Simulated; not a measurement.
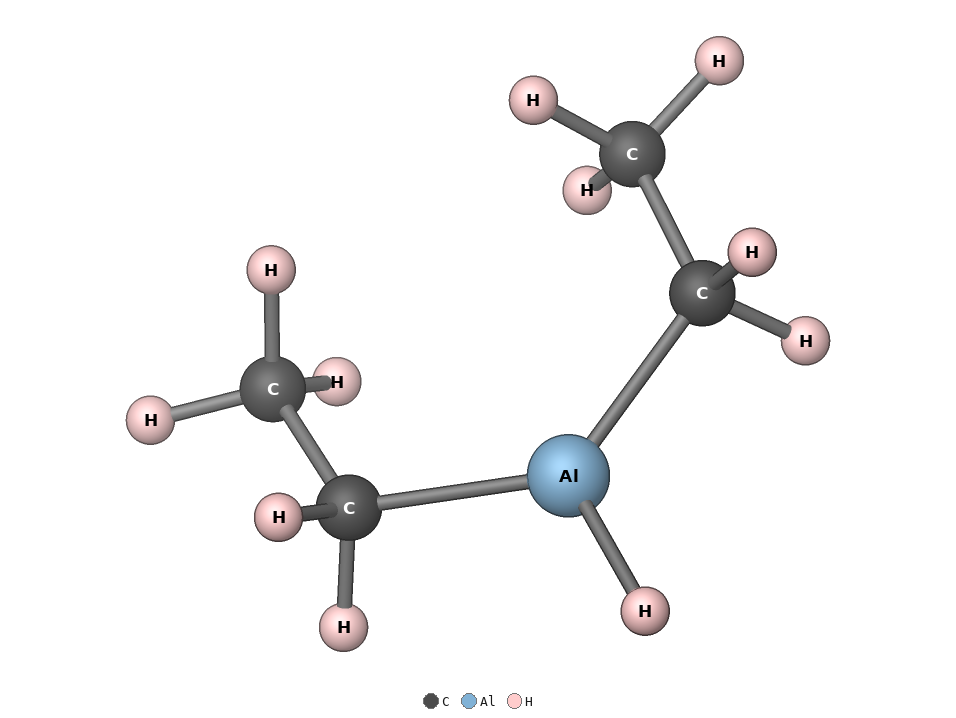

The structure as it stands in the input.

Input file:

```yaml
crystal:
  periodic: [false, false, false]
  atoms:
    - {symbol: C, position_ang: [-0.945992, 1.589008, 0.870946]}
    - {symbol: C, position_ang: [0.345990, 1.053209, 1.484126]}
    - {symbol: Al, position_ang: [1.197178, -0.537637, 0.709500]}
    - {symbol: C, position_ang: [0.619659, -1.488354, -0.908515]}
    - {symbol: C, position_ang: [-0.536118, -0.930958, -1.736598]}
    - {symbol: H, position_ang: [-0.814311, 1.862472, -0.178931]}
    - {symbol: H, position_ang: [-1.312547, 2.478939, 1.392267]}
    - {symbol: H, position_ang: [-1.747787, 0.846449, 0.902931]}
    - {symbol: H, position_ang: [0.197508, 0.834851, 2.551217]}
    - {symbol: H, position_ang: [1.116223, 1.838644, 1.486510]}
    - {symbol: H, position_ang: [2.481048, -1.112468, 1.466836]}
    - {symbol: H, position_ang: [0.394733, -2.517580, -0.591919]}
    - {symbol: H, position_ang: [1.515483, -1.601739, -1.535493]}
    - {symbol: H, position_ang: [-0.318630, 0.072853, -2.111224]}
    - {symbol: H, position_ang: [-0.759891, -1.556143, -2.606767]}
    - {symbol: H, position_ang: [-1.455443, -0.854047, -1.150684]}
basis:
  gaussian: {orbitals: "6-31G*"}
hamiltonian: {xc: {name: PBE}, dispersion: d4}
md: {timestep: 0.5 fs, n_steps: 30, ensemble: nvt_nose_hoover, temperature: 700, initial_velocities: maxwell_boltzmann, seed: 917}
```

Command:

```sh
dft run in.yaml --threads 4 --pin off --events-out ev --progress --plain --max-ram 10444MiB
```

What the program printed (its end):

```
mean field -10912.99607945 eV, -401.0452088253 hartree, gradient 4.2e-5 eV, S^2 0.000000; 1 other end points of the search recorded, 0 dependent functions left out
the calculation of the forces begins
reference -10912.99612046 eV, -401.0452103325 hartree; 24, 24 occupied and 77, 77 virtual orbitals, 1364 factors
md step    30: t =    15.00 fs  T =   398.2 K  F+E_penalty+E_count = -10913.28384716 eV  E_kin = 0.720572 eV  conserved = -10912.56942829 eV  (30 SCF iters, 3 dispersion substeps)
Total energy: -10913.28388817 eV, -401.0557856007 hartree
Atom 0 at    -0.938253     1.614999     0.935981 Å, force     0.419366     0.132339    -0.186288 eV/Å
Atom 1 at     0.417728     1.077035     1.531631 Å, force    -1.006565     0.934727     0.132038 eV/Å
Atom 2 at     1.164891    -0.493069     0.717504 Å, force     1.317657    -0.711678    -0.702701 eV/Å
Atom 3 at     0.578452    -1.536065    -0.898085 Å, force    -0.749275     1.523067     0.083154 eV/Å
Atom 4 at    -0.519831    -1.005281    -1.880948 Å, force    -0.736822    -2.142435     0.352066 eV/Å
Atom 5 at    -0.848305     1.682186    -0.188356 Å, force    -0.237165     0.477837     0.831387 eV/Å
Atom 6 at    -1.281295     2.576614     1.418360 Å, force     0.446098    -0.398350    -0.644178 eV/Å
Atom 7 at    -1.782188     0.925083     1.116002 Å, force     0.182254    -0.269094     0.033819 eV/Å
Atom 8 at     0.213055     0.715299     2.547570 Å, force    -0.070148    -0.013030     0.601508 eV/Å
Atom 9 at     1.172453     1.890395     1.702144 Å, force    -0.326957    -0.343816    -0.308562 eV/Å
Atom 10 at     2.667105    -1.000485     1.307961 Å, force    -0.716101     0.134300    -0.134263 eV/Å
Atom 11 at     0.322908    -2.507084    -0.511031 Å, force    -0.432684    -1.056055     0.202610 eV/Å
Atom 12 at     1.496528    -1.711306    -1.431950 Å, force     1.004369    -0.088927    -0.508136 eV/Å
Atom 13 at    -0.492879     0.051106    -2.029178 Å, force     0.494281     1.255708    -0.429807 eV/Å
Atom 14 at    -0.417145    -1.544479    -2.942487 Å, force    -0.757583     0.936801     2.054955 eV/Å
Atom 15 at    -1.539671    -1.117562    -1.323788 Å, force     1.169275    -0.371394    -1.377602 eV/Å
Dipole moment:    -0.209126     0.050055     0.020750 e Å
```

Self-consistency was reached.

A run of the calculation behind this (16 atoms in its input) took 40 s of wall time on 4 threads of Arm Neoverse V1. The host was shared with other jobs. The program was a development build.
